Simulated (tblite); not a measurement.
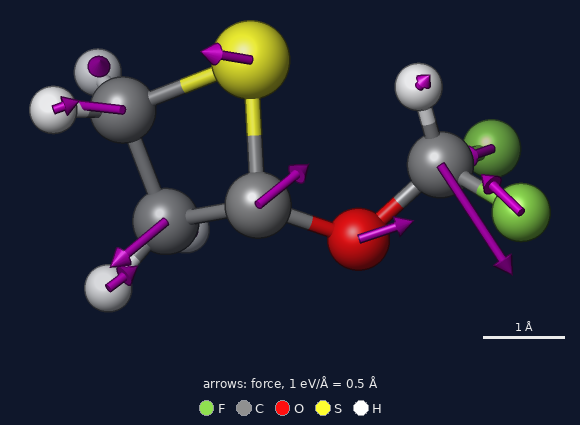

Starting geometry of C4H5F2OS (multiplicity 2) with the computed forces as purple arrows. A ball-and-stick model, seen at a tilt.

The calculation used GFN2-xTB geometry optimisation, gas phase in tblite. 

Question: What follows when this structure is relaxed?

Answer: It isn't relaxed: the largest force vector, on a C atom, is 3.31 eV/Å. The final displacements have little in common with the starting forces (cosine between the two patterns 0.28). An F atom moves most after the best rigid fit: 0.76 Å. Largest moves by element: F 0.76 Å, O 0.55 Å, C 0.46 Å, H 0.42 Å, S 0.27 Å. Some distances before and after: H–S 2.107 → 2.646 Å, C–S 2.695 → 3.142 Å, C–F 1.395 → 1.338 Å, C–F 1.410 → 1.355 Å. Bond angles that change, for instance: O–C–S 110.4° → 124.0°, C–C–H 106.0° → 115.5°, S–C–H 118.8° → 110.7°. Among other motions, torsion angles change about C–O by about 40°, C–O by about 35°. Over 99 geometry steps the energy falls by 80.1 kJ/mol.

Cost: the GFN2-xTB geometry optimisation behind this (13 atoms in its input) needed 0.59 s of wall time on one thread of Arm Neoverse V1, with a peak memory of 0.18 GiB. The host was shared, so the time is rough.
